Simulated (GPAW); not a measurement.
# Where the electrons go in PtTe₂

PtTe₂ (space group P3̄m1, No. 164), a = 4.080 Å and c = 5.392 Å. The map shows the electron density less that of free, spherical, neutral atoms set at the same places, in a plane through a Pt atom and its nearest Te neighbour. It comes from a PBE density from GPAW (a 450 eV cutoff and 7 × 7 × 5 k-points). The cell and the atoms were relaxed with PBE first. Green marks more electrons than in the free atoms, pink fewer; grey discs hide the 0.65 Å about each nucleus in or near the plane. Values under −0.2 e/Å³, found near nuclei, share the last colour.

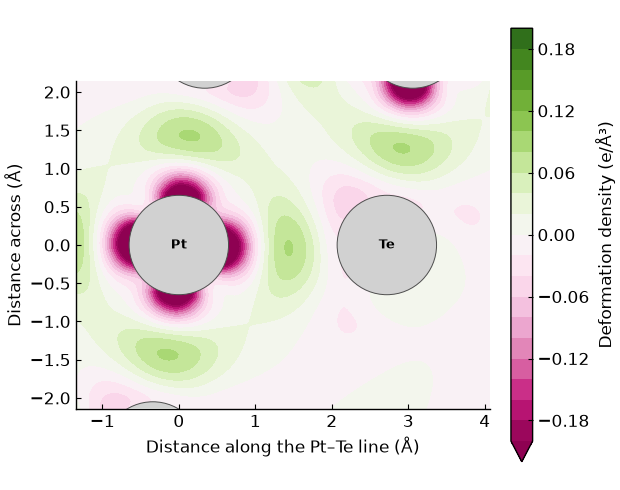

## Questions

1. Does electron density gather or thin out halfway between Pt and Te?
2. By how much does the density change from one colour step to the next?

## Answers

1. It gathers: the map stands at 0.087 e/Å³ there.
2. By 0.02 e/Å³.

Such a ridge between two nuclei is what a covalent bond looks like: electrons are shared there. Summed over the region nearest to each atom, the charges are Pt −0.10 e and Te +0.05 e (positive: electrons lost). In the whole cell, more than half an ångström from the nuclei, the deformation density runs from −0.507 to 0.145 e/Å³.

Values given without a source come from calculations.

The run (GPAW, SCF and density, PBE, Te2Pt, 3 atoms, k-mesh 7×7×5, cutoff 450 eV) took 35 s on 1 thread of Intel Xeon at 2.80GHz (Skylake/Cascade Lake), shared host.
